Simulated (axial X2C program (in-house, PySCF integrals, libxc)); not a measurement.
**Relativistic diatomic calculation, with input and output: CnBr⁻**

- system: CnBr⁻, single determinant with Ω = 0. The distance is the PBE0 minimum at charge −1.
- method: expectation values, HF and Kohn-Sham, two-component X2C with atomic mean-field Coulomb and Gaunt terms, Cn dyall-acv3z, Br dyall-acv3z (cores contracted) (axial X2C program (in-house, PySCF integrals, libxc))

**Input**
```
{"zs": [112, 35], "q": -1, "bas": ["dyall-acv3z", "dyall-acv3z"], "r0": 2.36, "levels": ["PBE0", "HF", "BHandHLYP", "BP86", "r2SCAN"], "nst": 2}
```

The line is the task of a batch: nuclear charges, charge, bases, the levels to run, a first guess of the distance and further settings. This report covers the levels named above. The log is that of the reference distance, started from orbitals converged before.

The run was one of a batch that the task file lists, launched with:
```bash
python <driver script> task.json out
```

**The program's output**
```
two-component X2C + atomic mean field  PBE0
basis functions 341  fitting functions 1616  grid points 5804
iter        total energy     max residual
   1     -49862.687697539     1.81e-05
   2     -49862.687697533     2.96e-05
   3     -49862.687697549     3.76e-06
   4     -49862.687697550     8.37e-07
converged
one-electron -68413.65262267  Coulomb 18750.68922531  exact exchange -199.36795380  xc functional -615.54891276  nuclear repulsion 678.56547818  atomic mean-field constant -63.37291181
```

**Expectation values by level of theory**

| quantity | PBE0 | HF | BHandHLYP | BP86 | r2SCAN |
| --- | --- | --- | --- | --- | --- |
| effective field for an electron dipole moment (GV/cm) | – | – | – | – | – |
| field gradient at the first nucleus (a.u.) | −8.38 | −8.12 | −8.24 | −8.32 | −8.61 |
| field gradient at the second nucleus (a.u.) | 1.08 | 0.605 | 0.901 | 1.20 | 1.03 |
| A∥/gI, first nucleus (MHz) | – | – | – | – | – |
| A∥/gI, second nucleus (MHz) | – | – | – | – | – |

Each column comes from one determinant, in a basis with contracted cores. A dash marks a value that vanishes by symmetry, wasn't computed or didn't converge. The spread over the levels shows only part of the uncertainty.

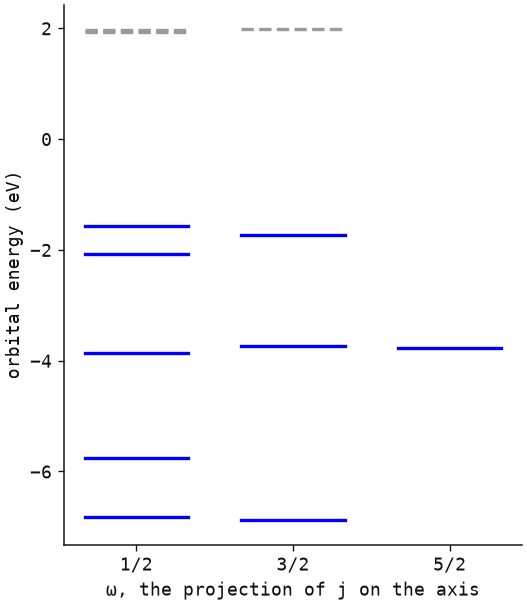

Fig. 1: Orbital energies (PBE0) near the frontier at 3.06 Å, filled (solid) and empty (dashed); the Kramers partners at −ω are degenerate and not drawn. The highest filled spinor (1/2; 71 % Br p, 13 % Cn p) lies at −1.57 eV, the lowest empty one (1/2; 98 % Cn p) at 1.93 eV.

**Key numbers**

```tsv
quantity	value
outcome	converged
hardware	1 thread of Arm Neoverse N1, 16 GiB of memory available, shared host
wall time	12 s
peak memory	0.84 GiB
```
